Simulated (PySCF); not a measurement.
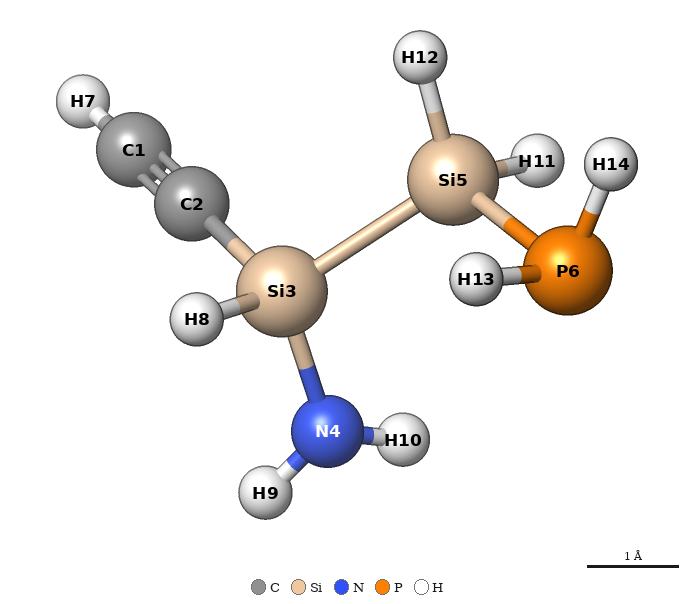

Geometry: an end point of a reaction path computed with GFN2-xTB.

Estimate the angles C1–C2–Si3, C2–Si3–N4, C2–Si3–H8, Si3–N4–H9, Si3–N4–H10, Si3–Si5–P6, Si3–Si5–H11, N4–Si3–Si5, N4–Si3–H8, Si5–P6–H13, Si5–P6–H14, P6–Si5–H12.

| angle | degrees |
| --- | --- |
| C1–C2–Si3 | 178.3 |
| C2–Si3–N4 | 113.7 |
| C2–Si3–H8 | 105.1 |
| Si3–N4–H9 | 119.9 |
| Si3–N4–H10 | 120.5 |
| Si3–Si5–P6 | 112.3 |
| Si3–Si5–H11 | 114.8 |
| N4–Si3–Si5 | 108.2 |
| N4–Si3–H8 | 104.2 |
| Si5–P6–H13 | 95.2 |
| Si5–P6–H14 | 95.3 |
| P6–Si5–H12 | 109.5 |

The PBE0/pcSseg-1 NMR shielding run behind this (14 atoms in its input) took 16 s of wall time on one thread of Arm Neoverse V2, with a peak memory of 0.76 GiB. The host was shared with other jobs.
